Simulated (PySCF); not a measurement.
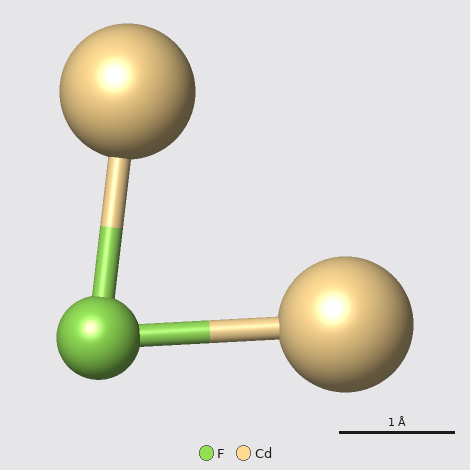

A ball-and-stick model of a molecule. Every bond is drawn as one stick, whatever its order.

State: charge +1, singlet.

What does the picture show?

The species is Cd₂F⁺. The point group is C2v. Coordination: 1 F bent.

The parts below concern this one geometry. Atoms keep their numbers from picture to picture. The geometry was computed by an optimisation with PBE0/def2-TZVP with core potentials.

### Thermal motion

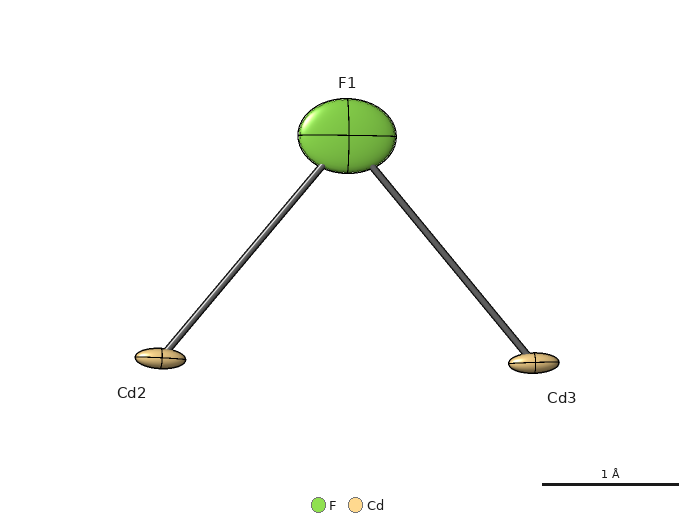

Displacement ellipsoids at the 50 % level, enlarged 3 times, from the internal vibrations of the free molecule (harmonic, no overall translation or rotation; no half-axis is drawn under 0.075 Å). Vibrations computed with RKS-based PBE0, F def2-TZVP, Cd def2-TZVP with ECP28; scalar-relativistic core potentials; density fitting (PySCF 2.14.0). Temperature: 200 K.

Question: Which atom moves most?

Answer: F1, with U_eq = 0.0032 Å².

Give the displacement parameters, one line for each set of equivalent atoms.

```tsv
atom	U_eq (Å²)	rms amplitudes (Å)
F1	0.0032	0.000, 0.059, 0.079
Cd2, Cd3	0.00057	0.000, 0.009, 0.040
```

### Electronic properties

Method: RKS-based PBE0, F def2-TZVP, Cd def2-TZVP with ECP28; scalar-relativistic core potentials; density fitting (PySCF 2.14.0).

Question: What is the ideal-gas entropy at 298 K (rigid rotor, harmonic)?

Answer: 314.0 J/(mol K).

Question: What is the HOMO energy (Kohn–Sham orbital)?

Answer: −11.97 eV.

Question: Estimate the harmonic zero-point energy.

Answer: 4.3 kJ/mol.

Question: What is the LUMO energy (Kohn–Sham orbital)?

Answer: −9.28 eV.

### Vibrations

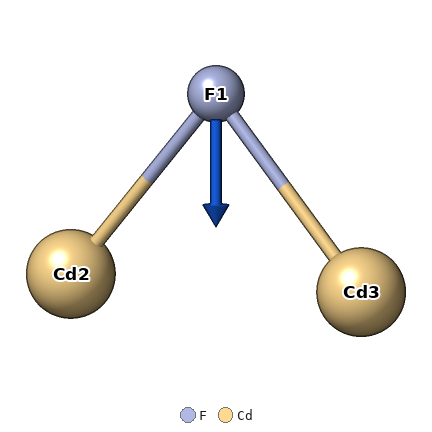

The arrows show one normal mode. Harmonic vibrations computed with RKS-based PBE0, F def2-TZVP, Cd def2-TZVP with ECP28; scalar-relativistic core potentials; density fitting (PySCF 2.14.0) at a stationary point of the same level.

Question: What kind of motion is it?

Answer: Mostly in-phase stretching of 2 Cd–F bonds.

Question: Estimate its harmonic wavenumber.

Answer: 408 cm⁻¹, symmetry a1 in C2v, infrared intensity 56 km/mol; it is mode 3 of 3 counted from the lowest.

Timing: the PySCF run behind this (3 atoms in its input) needed 22 s of wall time on 4 threads (processor not recorded).
